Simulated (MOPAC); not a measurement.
# C3H7BSi (SMILES BC[SiH2]C#C): PM3 (photon energies (0) eV)

Aim: the energy difference between two shapes of C3H7BSi at PM3 (photon energies (0) eV), from 2 runs. 

The results are computed with MOPAC 23.2.5.

7 further runs of the same task are left out: 1 that didn't finish, 6 set aside as unsound or not needed.

### Step 1. The molecule

C3H7BSi: 12 atoms, total charge 0, spin state singlet. As SMILES, `BC[SiH2]C#C`. Geometry: a rough force-field guess. This is one conformer, not always the lowest.

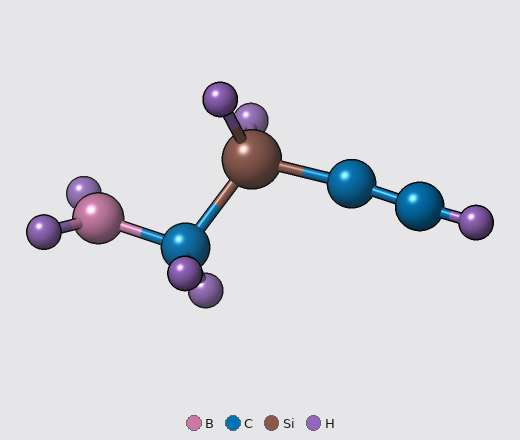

The structure, seen from a chosen angle (boron pink, carbon blue, silicon brown, hydrogen purple).

### Step 2. The response to a field at PM3 (photon energies (0) eV)

Contents of job.mop:

```
PM3 1SCF POLAR(E=(0.0)) THREADS=1 AUX(PRECISION=6)
C3H7BSi, PM3

B
C 1 r2
Si 2 r3 1 a3
C 3 r4 2 a4 1 d4
C 4 r5 2 a5 1 d5
H 1 r6 2 a6 3 d6
H 1 r7 6 a7 2 d7
H 2 r8 1 a8 6 d8
H 2 r9 8 a9 1 d9
H 3 r10 4 a10 2 d10
H 3 r11 10 a11 4 d11
H 5 r12 10 a12 3 d12

r2 1.593302
r3 1.849132
a3 108.128120
r4 1.764589
a4 112.792330
d4 -178.644570
r5 1.254251
a5 140.567640
d5 177.119920
r6 1.173103
a6 121.439810
d6 67.479050
r7 1.190883
a7 118.170940
d7 -169.100050
r8 1.063192
a8 110.074770
d8 -173.615260
r9 1.085414
a9 110.183380
d9 -120.043070
r10 1.491106
a10 108.069040
d10 -121.094060
r11 1.502822
a11 107.038060
d11 118.735940
r12 1.017831
a12 159.083910
d12 -179.898520
```

Run with:

```console
$ mopac job.mop
```

job.out:

```text
MOPAC v23.2.5
PM3 CALCULATION RESULTS
[...]
           Empirical Formula: C3 H7 B Si  =    12 atoms
      MOLECULAR POINT GROUP   :   C1
[...]
     SCF FIELD WAS ACHIEVED
[...]
          FINAL HEAT OF FORMATION =         63.62205 KCAL/MOL =     266.19465 KJ/MOL
          COSMO AREA              =        143.67 SQUARE ANGSTROMS
          COSMO VOLUME            =        133.75 CUBIC ANGSTROMS
          IONIZATION POTENTIAL    =         10.114361 EV
          HOMO LUMO ENERGIES (EV) =        -10.114 -0.057
          NO. OF FILLED LEVELS    =         13
          MOLECULAR WEIGHT        =         81.9838         POINT GROUP:  C1
[...]
              NET ATOMIC CHARGES AND DIPOLE CONTRIBUTIONS
  ATOM NO.   TYPE          CHARGE      No. of ELECS.   s-Pop       p-Pop
    1          B          -0.088859        3.0889     1.10256     1.98630
    2          C          -0.284976        4.2850     1.14095     3.14403
    3         Si           0.624909        3.3751     0.89538     2.47971
    4          C          -0.314103        4.3141     1.30251     3.01159
    5          C          -0.194493        4.1945     1.23962     2.95487
    6          H           0.023648        0.9764     0.97635
    7          H           0.021730        0.9783     0.97827
    8          H           0.083020        0.9170     0.91698
    9          H           0.109812        0.8902     0.89019
   10          H          -0.079348        1.0793     1.07935
   11          H          -0.085497        1.0855     1.08550
   12          H           0.184157        0.8158     0.81584
 DIPOLE           X         Y         Z       TOTAL
 POINT-CHG.    -0.560    -0.078    -0.107     0.575
 HYBRID         1.243    -0.045     0.096     1.247
 SUM            0.683    -0.123    -0.011     0.694
[...]
          CARTESIAN COORDINATES
    NO.       ATOM         X         Y         Z
     1         B       -2.7454   -0.1480   -0.0067
     2         C       -1.2836   -0.7816   -0.0233
     3        Si       -0.0566    0.6010    0.0256
     4         C        1.6138    0.0347   -0.0268
     5         C        2.7622   -0.4689    0.0001
     6         H       -3.1516    0.4772   -0.9123
     7         H       -3.5137   -0.4687    0.8448
     8         H       -1.1433   -1.3980    0.8315
     9         H       -1.1653   -1.3663   -0.9302
    10         H       -0.2768    1.5007   -1.1429
    11         H       -0.2892    1.4213    1.2630
[...]
 * JOB ENDED NORMALLY *
[...]
```

Wall time 0.06 s (1 thread of Arm Neoverse N1, shared host).

### Step 3. The distorted shape at the same level

Contents of mol.mop:

```
1SCF CHARGE=0 SINGLET POLAR(E=(0.0)) PM3 AUX(PRECISION=9) THREADS=1
PM3 polarizability

B
C 1 r2
Si 2 r3 1 a3
C 3 r4 2 a4 1 d4
C 4 r5 2 a5 1 d5
H 1 r6 2 a6 3 d6
H 1 r7 6 a7 2 d7
H 2 r8 1 a8 6 d8
H 2 r9 8 a9 1 d9
H 3 r10 4 a10 2 d10
H 3 r11 10 a11 4 d11
H 5 r12 10 a12 3 d12

r2 1.607560
r3 1.867646
a3 108.433680
r4 1.820979
a4 111.645880
d4 -173.858640
r5 1.230349
a5 138.825510
d5 178.828660
r6 1.129724
a6 124.589770
d6 60.045260
r7 1.216494
a7 120.240640
d7 -178.460820
r8 1.041715
a8 112.188690
d8 -175.854490
r9 1.130463
a9 108.204160
d9 -116.184660
r10 1.445225
a10 105.531690
d10 -120.229650
r11 1.449692
a11 108.938630
d11 120.595800
r12 1.025966
a12 156.261060
d12 179.793800
```

Run with:

```console
$ mopac mol.mop
```

mol.out:

```text
MOPAC v23.2.5
PM3 CALCULATION RESULTS
[...]
           Empirical Formula: C3 H7 B Si  =    12 atoms
      MOLECULAR POINT GROUP   :   C1
[...]
     SCF FIELD WAS ACHIEVED
[...]
          FINAL HEAT OF FORMATION =         65.37475 KCAL/MOL =     273.52796 KJ/MOL
          COSMO AREA              =        144.36 SQUARE ANGSTROMS
          COSMO VOLUME            =        134.40 CUBIC ANGSTROMS
          IONIZATION POTENTIAL    =         10.286268 EV
          HOMO LUMO ENERGIES (EV) =        -10.286 -0.053
          NO. OF FILLED LEVELS    =         13
          MOLECULAR WEIGHT        =         81.9838         POINT GROUP:  C1
[...]
                             CARTESIAN COORDINATES
   1    B        0.000000000     0.000000000     0.000000000
   2    C        1.607560000     0.000000000     0.000000000
   3   Si        2.198122285     1.771817645     0.000000000
   4    C        4.007024993     1.876926098    -0.181073812
   5    C        5.235569574     1.814295377    -0.158396333
   6    H       -0.641340663     0.464379334    -0.805797931
   7    H       -0.517061504    -0.574093120     0.939639368
   8    H        2.000972020    -0.540779575     0.798720587
   9    H        1.912961188    -0.514313405    -0.959248889
  10    H        1.653718658     2.489660616    -1.130044893
  11    H        1.734071348     2.397384563     1.222673159
  12    H        6.256695882     1.851331692    -0.250784682
[...]
              NET ATOMIC CHARGES AND DIPOLE CONTRIBUTIONS
  ATOM NO.   TYPE          CHARGE      No. of ELECS.   s-Pop       p-Pop
    1          B          -0.088995        3.0890     1.10616     1.98284
    2          C          -0.276179        4.2762     1.14754     3.12864
    3         Si           0.638853        3.3611     0.89735     2.46380
    4          C          -0.301909        4.3019     1.30588     2.99603
    5          C          -0.204180        4.2042     1.23657     2.96761
    6          H           0.028820        0.9712     0.97118
    7          H           0.017446        0.9826     0.98255
    8          H           0.080872        0.9191     0.91913
    9          H           0.102958        0.8970     0.89704
   10          H          -0.087429        1.0874     1.08743
   11          H          -0.093384        1.0934     1.09338
   12          H           0.183126        0.8169     0.81687
 DIPOLE           X         Y         Z       TOTAL
 POINT-CHG.    -0.711    -0.005    -0.073     0.714
 HYBRID         1.166    -0.184    -0.072     1.183
 SUM            0.456    -0.189    -0.145     0.514
[...]
 * JOB ENDED NORMALLY *
[...]
```

Run time: 0.06 s. Hardware: 1 thread of Arm Neoverse N1, shared host.

### Step 4. Results

Level: PM3 (photon energies (0) eV).

| quantity | value |
| --- | --- |
| first shape: dipole moment | 0.69 D |
| first shape: HOMO energy | -10.11 eV |
| first shape: LUMO energy | -0.06 eV |
| first shape: HOMO–LUMO gap | 10.06 eV |
| first shape: heat of formation | 63.6 kcal/mol |
| first shape: mean static polarisability | 42.6 bohr³ |
| distorted shape: dipole moment | 0.51 D |
| distorted shape: HOMO energy | -10.29 eV |
| distorted shape: LUMO energy | -0.05 eV |
| distorted shape: HOMO–LUMO gap | 10.23 eV |
| distorted shape: heat of formation | 65.4 kcal/mol |
| distorted shape: mean static polarisability | 42.3 bohr³ |
| energy change with the atoms displaced | 0.076 eV |

In words: With the atoms displaced the energy rises by 0.08 eV (1.8 kcal/mol). The first shape isn't relaxed at this level, so the change isn't measured from a minimum.
